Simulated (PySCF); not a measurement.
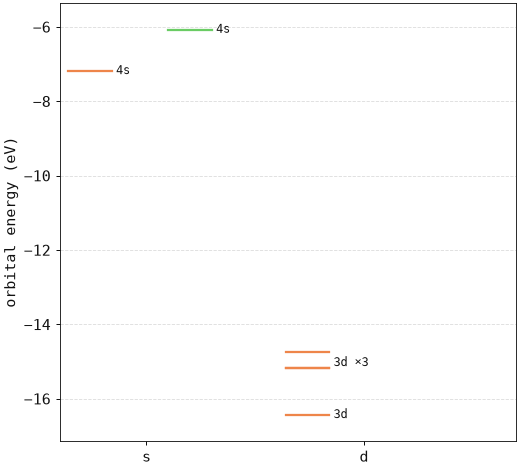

Fig. 1: Orbital energies of the mean field, from the top down to −16.4 eV, by angular momentum, α spin at the left of each column and β at the right; ×n counts the orbitals under one label. The highest filled orbital is 4s β at −6.08 eV, the lowest empty one p α at 0.486 eV.

**Atomic calculation, with input and output: Cr**

System: Cr, configuration 1s2 2s2 2p6 3s2 3p6 3d4 4s2, multiplicity 5.
Method: unrestricted HF, aug-cc-pVDZ-DK, spin-free X2C-1e, Gaussian nucleus (PySCF).

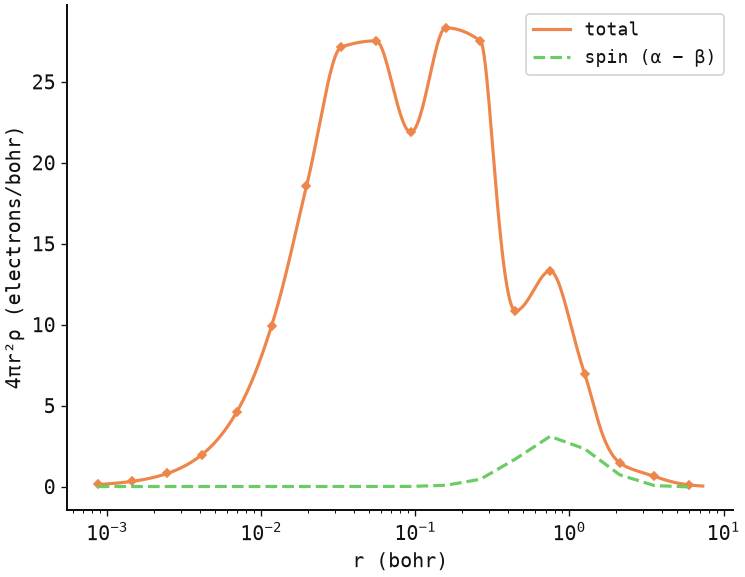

Fig. 2: Spherically averaged radial density 4πr²ρ of the mean field and its spin part; markers are the stored points, which are sparse, and the line is a monotone interpolation between them. The largest stored value is 28.3 electrons/bohr at r = 0.16 bohr. Root-mean-square radii of the shells: 2p 0.287, 2s 0.316, 3s 0.963, 3p 1.05, 3d 1.39, 4s 3.74 bohr.

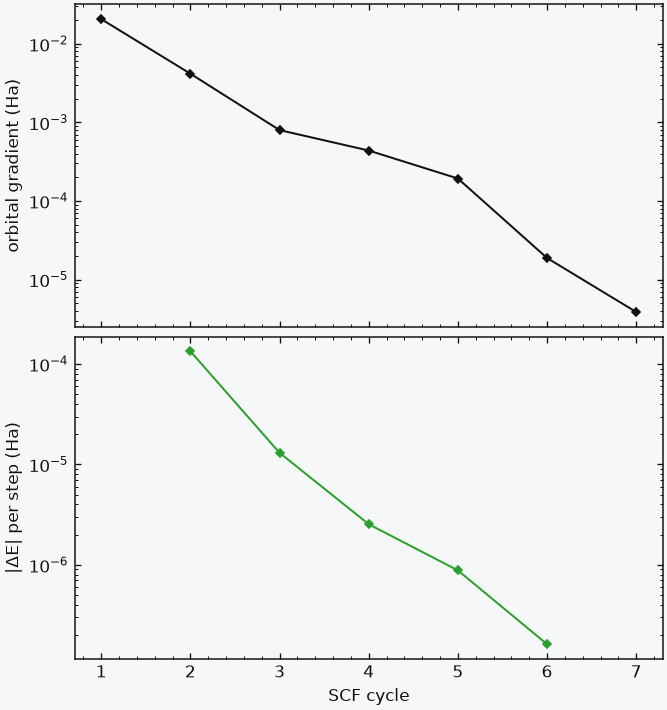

Fig. 3: Convergence: orbital gradient and change of the energy from step to step (the smallest changes aren't drawn) against the SCF cycle. The residual falls at every step. It goes from 0.021 to 3.9×10⁻⁶ in 7 steps.

Input and output of the run follow.

**Input**
```python
from pyscf import gto, scf, dft, mp, cc
import basis_set_exchange as bse
mol = gto.M(atom="Cr 0 0 0", charge=0, spin=4, symmetry="D2h",
            basis=gto.basis.parse(bse.get_basis("aug-cc-pVDZ-DK", elements=["Cr"], fmt="nwchem")),
            nucmod="G")
mf = scf.UHF(mol).sfx2c1e()
mf.irrep_nelec = {'Ag': (5, 4), 'B1g': (1, 0), 'B2g': (1, 0), 'B3g': (1, 0), 'B1u': (2, 2), 'B2u': (2, 2), 'B3u': (2, 2)}
mf.kernel()
```

The script is an equivalent of what the driver set up; the driver started from orbitals of its own, so the log can be shorter than this script's would be, and it computed the properties (radii, ⟨L²⟩, response) afterwards. It held the occupations shell by shell, which the script's counts by irreducible representation don't always enforce.

**Output (extracts)**
```
damping factor = 0
level_shift factor = 0
DIIS = <class 'pyscf.scf.diis.CDIIS'>
diis_start_cycle = 1
diis_space = 10
diis_damp = 0
SCF conv_tol = 1e-09
SCF conv_tol_grad = None
number electrons alpha = 14  beta = 10
cycle= 1 E= -1049.6205084663  delta_E= -0.00412  |g|= 0.0206  |ddm|= 0.0462
cycle= 2 E= -1049.6206424399  delta_E= -0.000134  |g|= 0.00416  |ddm|= 0.0113
cycle= 3 E= -1049.62065550263  delta_E= -1.31e-05  |g|= 0.000797  |ddm|= 0.00571
cycle= 4 E= -1049.62065804229  delta_E= -2.54e-06  |g|= 0.000438  |ddm|= 0.00278
cycle= 5 E= -1049.62065892367  delta_E= -8.81e-07  |g|= 0.000193  |ddm|= 0.00215
cycle= 6 E= -1049.62065908591  delta_E= -1.62e-07  |g|= 1.88e-05  |ddm|= 0.00143
cycle= 7 E= -1049.62065908652  delta_E= -6.18e-10  |g|= 3.86e-06  |ddm|= 8.11e-05
converged SCF energy = -1049.62065908652  <S^2> = 6.0166883  2S+1 = 5.0066709
```

**Results in brief**

| quantity | value |
| --- | --- |
| outcome | converged |
| total energy | −1049.6207 hartree |
| ⟨S²⟩ | 6.017 |
| ⟨L²⟩ | 6.02 |
| SCF iterations | 7 |
| hardware | 1 CPU thread, shared host |
| CPU time | 6.2 s (integrals apart) |

**Notes**

This is not the ground configuration of the species.
